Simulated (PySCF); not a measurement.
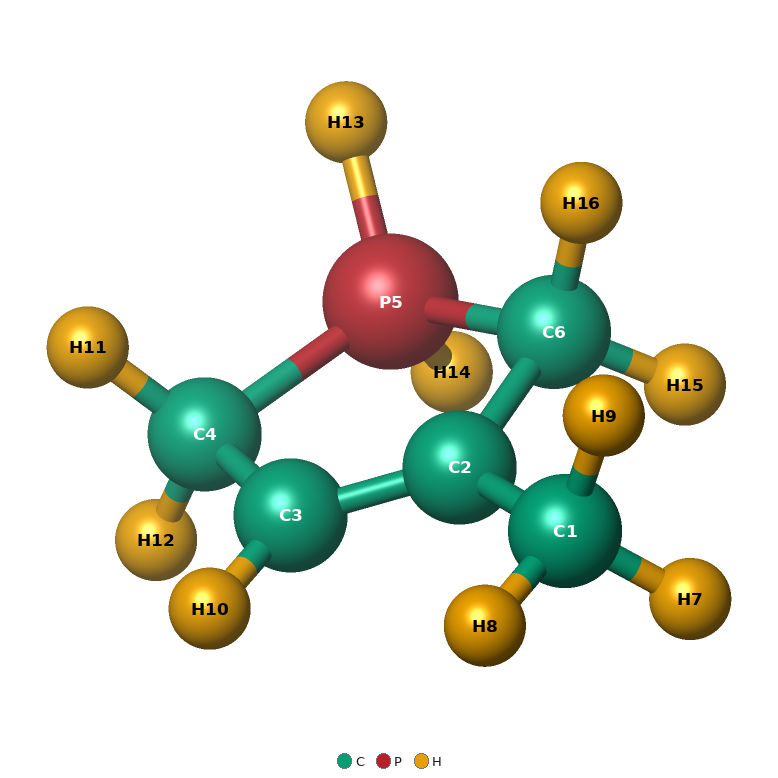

State: charge +1, singlet. Computed geometry: GFN2-xTB optimisation. No frequency run is at hand to confirm it as a minimum. Properties computed with B3LYP/pcJ-1 indirect spin-spin coupling, non-relativistic, gas phase (PySCF 2.14.0). Isotopes: 13C, 1H, 31P.

Give the spin–spin coupling constants of these pairs, with the number of bonds between them: C4/P5, P5/H13, P5/C6, P5/H14, C2/P5, C3/P5, P5/H16, P5/H12, P5/H15, P5/H11, C1/P5, P5/H10.

```tsv
pair	bonds apart	J (Hz)
C4, P5	1	47.8
P5, H13	1	518.6
P5, C6	1	50.1
P5, H14	1	516.1
C2, P5	2	12.7
C3, P5	2	7.8
P5, H16	2	−3.0
P5, H12	2	−6.1
P5, H15	2	−5.5
P5, H11	2	−2.8
C1, P5	3	11.6
P5, H10	3	41.9
```

The geometry is semi-empirical. Around P such bond lengths and angles can be off by a tenth of an ångström or more and by several degrees, and values that hang on the shape move with them.

Time and hardware: the B3LYP/pcJ-1 indirect spin-spin coupling run behind this (16 atoms in its input) took 2.5 min (wall time) on one thread (processor not recorded).
